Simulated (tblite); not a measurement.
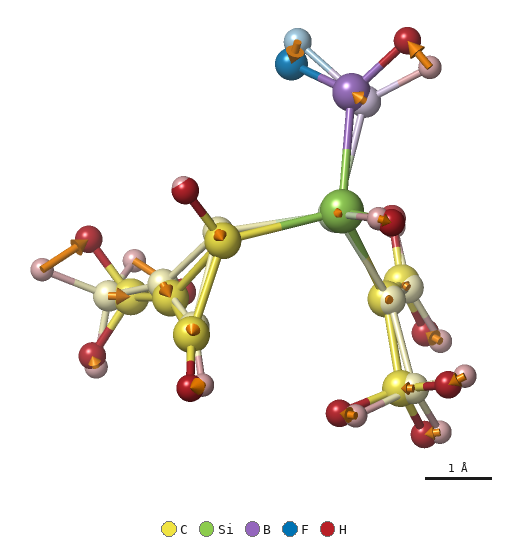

This is a relaxation of C7H12BFSi. The starting structure is drawn faded, the final one solid; orange arrows show the displacements, at their true length. The two geometries are superimposed by the best rigid fit.

Style: ball-and-stick. Shown face on.

Level of theory: GFN2-xTB geometry optimisation, gas phase in tblite. 

> Which element moves most?

Hydrogen: up to 0.91 Å, against 0.43 Å for fluorine.

> What did the optimiser do to the structure, and how much energy did it gain?

The largest move after the best rigid fit is that of an H atom, 0.91 Å. Largest moves by element: H 0.91 Å, F 0.43 Å, C 0.34 Å, B 0.26 Å, Si 0.12 Å. Among the contacts that change: B–F 1.453 → 1.318 Å, C–Si 1.841 → 1.902 Å, C–C 1.507 → 1.463 Å, C–H 1.126 → 1.088 Å. Among the angles between lasting bonds that change: C–C–C 153.3° → 141.4°, C–C–C 142.8° → 153.9°, Si–B–H 116.0° → 126.3°. Among other motions, torsion angles change about C–C by about 25°. The energy falls by 0.975 eV in 129 geometry steps.

Run time: the GFN2-xTB geometry optimisation behind this (22 atoms in its input) took 1.4 s (wall time) on one thread of Arm Neoverse V1, with a peak memory of 0.17 GiB. The host was shared with other jobs, which can slow a run.
